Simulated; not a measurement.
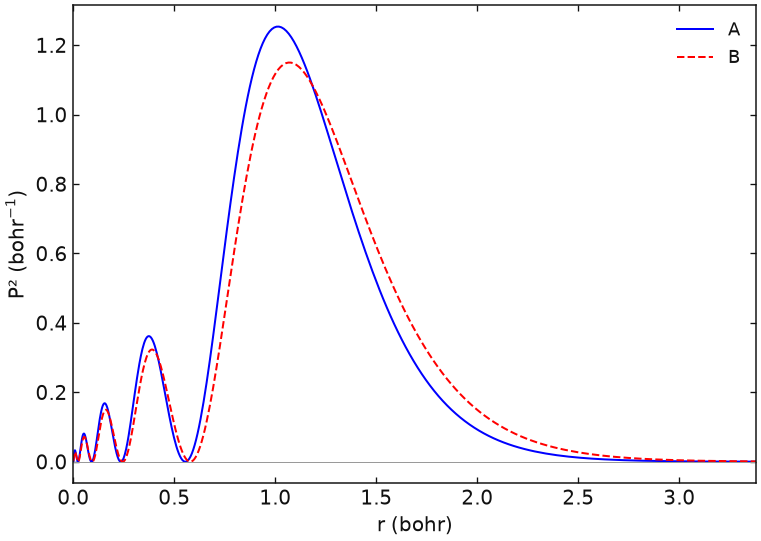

Two nuclei with the same 68 electrons, [Xe] 4f14, were computed: Hf⁴⁺; Yb²⁺. All numbers are computed, not measured: scalar-relativistic Kohn-Sham, exchange-only LDA, spin-unpolarised, spherical densities, finite nucleus (the in-house radial solver).

The plot shows P² of the 5s orbital in both runs (large components where relativistic).

Question: Which curve belongs to which run?

Answer: A is Hf⁴⁺ (⟨r⟩ = 1.12 bohr, eigenvalue −106.4 eV); B is Yb²⁺ (⟨r⟩ = 1.21 bohr, eigenvalue −68.4 eV). The larger nuclear charge pulls the orbital in.

Run times: of two timed runs behind this, the shorter needed 3.4 s of wall time and the longer 7.4 s, on one thread (processor not recorded).
